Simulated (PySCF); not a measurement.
# C6H4ClF3: a tour of settings, part 2 of 2

PySCF 2.14.0. Atoms count from 0.

**6. NMR shieldings: LC-wPBE/def2-SVPD in chloroform**

The job: settings as JSON, then the geometry in Å.

```
{"job": {"kind": "nmr", "xc": "LC-wPBE", "basis": "def2-SVPD", "solvent": "chloroform", "pop": true, "scf": {"conv": 1e-11, "guess": "sap"}}, "charge": 0, "multiplicity": 1}
C      1.656401     0.617324    -2.100904
C      0.976815     0.663068    -1.112236
C      0.169142     0.701805     0.045935
C      0.512010     1.390437     1.139201
Cl     1.944574     2.317469     1.241242
C     -1.098038    -0.118453     0.009746
C     -0.805948    -1.562197     0.390450
F     -0.277452    -1.663473     1.618487
F     -1.926020    -2.304534     0.396794
F      0.044112    -2.163242    -0.448771
H      2.258534     0.577110    -2.958910
H     -0.096189     1.405177     2.030194
H     -1.832648     0.261928     0.720997
H     -1.525971    -0.122892    -0.994391
```

Method: GIAO LC-wPBE/def2-SVPD NMR shielding, non-relativistic, IEF-PCM chloroform.

Standard output:

```text
final grid: 135296 points
cycle   1  E = -938.7026879071  dE =  4.150e+01  |g| = 1.018e+01  |ddm| = 3.714e+01
cycle   2  E = -856.6797343499  dE =  8.202e+01  |g| = 2.048e+01  |ddm| = 5.492e+02
cycle   3  E = -963.4276916438  dE = -1.067e+02  |g| = 7.525e+00  |ddm| = 5.446e+02
cycle   4  E = -969.5732924297  dE = -6.146e+00  |g| = 7.359e+00  |ddm| = 4.374e+01
cycle   5  E = -988.3412302611  dE = -1.877e+01  |g| = 2.400e+00  |ddm| = 3.854e+01
cycle   6  E = -989.6312415595  dE = -1.290e+00  |g| = 6.300e-01  |ddm| = 6.998e+00
cycle   7  E = -989.7248248926  dE = -9.358e-02  |g| = 3.377e-01  |ddm| = 2.169e+00
cycle   8  E = -989.7465432388  dE = -2.172e-02  |g| = 1.117e-01  |ddm| = 7.459e-01
cycle   9  E = -989.7493254272  dE = -2.782e-03  |g| = 4.862e-02  |ddm| = 2.950e-01
cycle  10  E = -989.7498732633  dE = -5.478e-04  |g| = 1.588e-02  |ddm| = 1.197e-01
cycle  11  E = -989.7499348870  dE = -6.162e-05  |g| = 5.339e-03  |ddm| = 4.850e-02
cycle  12  E = -989.7499414652  dE = -6.578e-06  |g| = 1.789e-03  |ddm| = 1.247e-02
cycle  13  E = -989.7499425439  dE = -1.079e-06  |g| = 5.352e-04  |ddm| = 6.068e-03
cycle  14  E = -989.7499427968  dE = -2.530e-07  |g| = 2.857e-04  |ddm| = 2.847e-03
cycle  15  E = -989.7499428034  dE = -6.550e-09  |g| = 8.461e-05  |ddm| = 1.284e-03
cycle  16  E = -989.7499428483  dE = -4.488e-08  |g| = 3.317e-05  |ddm| = 5.431e-04
cycle  17  E = -989.7499428096  dE =  3.865e-08  |g| = 1.427e-05  |ddm| = 1.283e-04
cycle  18  E = -989.7499428098  dE = -1.785e-10  |g| = 5.788e-06  |ddm| = 7.024e-05
cycle  19  E = -989.7499428098  dE = -2.933e-11  |g| = 2.957e-06  |ddm| = 2.532e-05
cycle  20  E = -989.7499428098  dE = -6.139e-12  |g| = 1.036e-06  |ddm| = 1.079e-05
converged SCF energy = -989.7499428098

GIAO shielding tensors (ppm)
atom      isotropic    diamagn.    paramagn.     s11        s22        s33       span
  0 C      107.069     266.362    -159.293     54.520     65.380    201.308    146.788
  1 C      123.266     171.357     -48.091     28.926     33.277    307.594    278.668
  2 C       78.909     257.512    -178.603    -28.040     99.382    165.385    193.425
  3 C       57.287     242.801    -185.514    -53.109     82.509    142.463    195.572
  4 Cl     792.937    1142.071    -349.134    593.774    823.130    961.907    368.133
  5 C      158.401     274.834    -116.433    144.501    158.678    172.026     27.525
  6 C       67.769     233.335    -165.566     66.199     66.977     70.131      3.932
  7 F      280.741     465.007    -184.266    199.769    290.493    351.960    152.191
  8 F      274.974     458.904    -183.929    191.555    276.890    356.479    164.924
  9 F      280.161     463.909    -183.748    203.547    290.120    346.815    143.268
 10 H       28.507      44.747     -16.239     24.189     25.012     36.321     12.132
 11 H       24.706      30.291      -5.585     20.429     24.460     29.229      8.801
 12 H       28.713      24.672       4.040     24.663     28.355     33.120      8.456
 13 H       28.678      23.030       5.648     25.124     28.192     32.718      7.595
```

Wall time 55 s (1 thread of Arm Neoverse V2, shared host); peak memory 1.4 GiB.

No reference compound was run at this level, so shieldings alone are listed. Atoms listed in one row are averaged.

```tsv
atoms	environment	σ (ppm)
C3	alkene CH bonded to Cl	57.3
C6	CF3 carbon	67.8
C2	fully substituted alkene carbon	78.9
C0	terminal alkyne carbon	107.1
C1	alkyne carbon	123.3
C5	allylic sp3 CH2	158.4
H11	hydrogen on an alkene CH bonded to Cl	24.71
H10	hydrogen on a terminal alkyne carbon	28.51
H12, H13	hydrogen on an allylic sp3 CH2	28.70
Cl4	chlorine bonded to C	793
F7, F8, F9	fluorine of a CF3 group	278.6
```

The run also stored atomic charges by several schemes (e):

```tsv
atoms	IAO	Hirshfeld	ESP fit
C0	-0.20	-0.09	-0.34
C1	-0.04	-0.06	-0.14
C2	-0.03	0.00	0.42
C3	-0.14	-0.01	-0.37
Cl4	-0.01	-0.04	-0.03
C5	-0.31	-0.07	-0.53
C6	0.80	0.26	0.66
F7, F8, F9	-0.29	-0.11	-0.22
```

ESP fit charges:

C0 -0.34; C1 -0.14; C2 0.42; C3 -0.37; Cl4 -0.03; C5 -0.53; C6 0.66; F7 -0.22; F8 -0.23; F9 -0.21; H10 0.31; H11 0.26; H12 0.20; H13 0.22

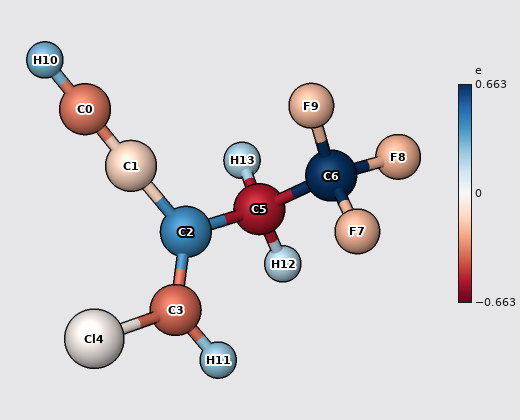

ESP fit charges, as colours on the atoms.

Mulliken charges and Mayer bond orders break down with diffuse functions, so they are left out here.

With diffuse functions Mulliken charges and Mayer bond orders lose their meaning; the other schemes are steadier.

**7. Run by run: spin-spin couplings**

Couplings (Hz), each a mean over the pairs like the one named, with basis size and wall time:

```tsv
run	C6–F7	C0–H10	F7–F8	C3–H11	C5–H12	C1–H10	C5–F7	functions	time
B97-2/ANO-RCC-VDZP	-166.8	271.1	249.1	161.8	95.9	62.7	31.5	164	45 s
PBE0/6-31G in benzene	-337.1	232.7	121.1	205.8	163.1	30.4	30.8	102	15 s
```

**8. Run by run: electronic excitations**

Excitations and ground-state properties, with basis size and wall time:

```tsv
run	lowest singlet (eV)	brightest (eV)	f	gap (eV)	α (Å³)	μ (D)	functions	time
PBE/pcSseg-0	5.08	5.69	0.348	3.97	9.70	1.86	102	14 s
PBE0/def2-SVPD	5.26	5.59	0.358	5.76	13.02	1.98	248	53 s
```

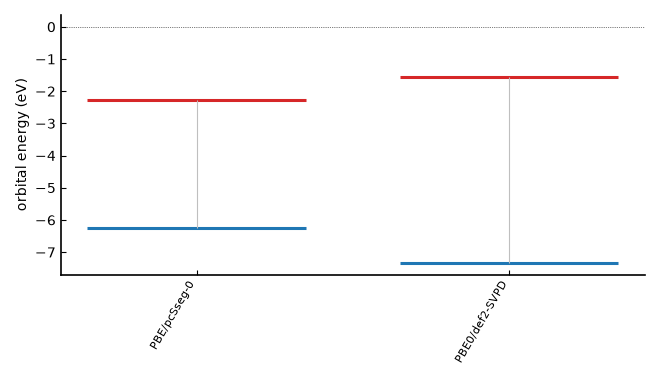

HOMO (blue) and LUMO (red) run by run.

**9. Results**

What follows sums up all 2 parts.

| quantity | value |
| --- | --- |
| largest coupling of the table (B97-2/ANO-RCC-VDZP) | ¹J(C,H) C0–H10, 271.1 Hz |
| lowest singlet (PBE/pcSseg-0) | 5.08 eV (244 nm), f = 0.001 |
| brightest single state of those computed | state 3, 5.69 eV, f = 0.348 |
| shieldings of C, H (LC-wPBE/def2-SVPD, chloroform) | C3 57.3, C6 67.8, C2 78.9, C0 107.1, C1 123.3, C5 158.4, H11 24.7, H10 28.5 ppm and more |
| range of J(C6,F7), mean over like pairs | -337.1 to -166.8 Hz |
| range of the lowest singlet | 5.08 to 5.26 eV |

What this shows: Single values in the summary come from the first sound run of each kind (B97-2/ANO-RCC-VDZP; PBE/pcSseg-0; LC-wPBE/def2-SVPD), which need not be the best level. In the run at B97-2/ANO-RCC-VDZP, the largest coupling of the table is C0–H10, 271.1 Hz, of which the Fermi-contact term gives 272.4 Hz. Couplings across rotatable bonds belong to this one conformer; where others are populated, the observed values are averages. Density functionals describe couplings to fluorine poorly, F–F couplings above all, so those rows are rough. The first singlet state (HOMO−1→LUMO 1.00) lies at 5.08 eV and is dark; of the 12 states computed, the strongest absorption comes from state 3 at 5.69 eV. At LC-wPBE/def2-SVPD: The largest span, 368 ppm, is at Cl4, where the paramagnetic term is -349 ppm. The coupling C6–F7, as a mean over pairs of its kind, runs from -337.1 Hz (PBE0/6-31G in benzene) to -166.8 Hz (B97-2/ANO-RCC-VDZP). The lowest singlet runs from 5.08 eV (PBE/pcSseg-0) to 5.26 eV (PBE0/def2-SVPD), while the orbital gap spans 3.97 to 5.76 eV. The lowest state need not be the same one in every run. The runs solved for a few states only, so the brightest column depends on that window. Couplings from bases without tight functions are rough.
